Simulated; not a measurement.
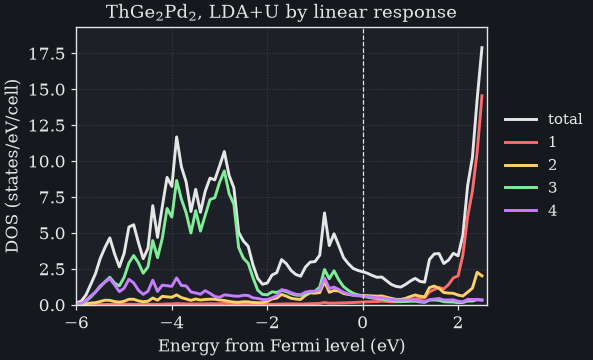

Density of states. Energies are counted from the Fermi level. The partial curves are projected on Löwdin-orthogonalised atomic shells.

Calculation on ThGe₂Pd₂, space group I4/mmm, 5 atoms in the cell, ThCr2Si2 type.

DFT LDA+U by linear response, scalar-relativistic, plane waves, PAW, no spin polarisation, 8×8×8 k mesh, 420 eV cutoff.

The numbered curves are projections. Which is which? The candidates: Ge 4p, Pd 4d, Th 5f, Th 6d.

Answer. 1 is Th 5f; 2 is Th 6d; 3 is Pd 4d; 4 is Ge 4p.

Metal or insulator, and how many states lie at the Fermi level?

Answer. It is a metal. The density of states at the Fermi level is about 2.3 per eV and cell (mean within 0.25 eV), or 0.46 per atom.

The atoms aren't at rest in this cell (largest force 0.4 eV/Å), so the relaxed material can differ. Spin-orbit coupling is left out, which matters for Th.

The run behind this (5 atoms in its input) took 65 s (wall time) on 8 threads of Arm Neoverse V1, with a peak memory of 1.6 GiB. The host was shared, so the time is rough. The program was a development build.
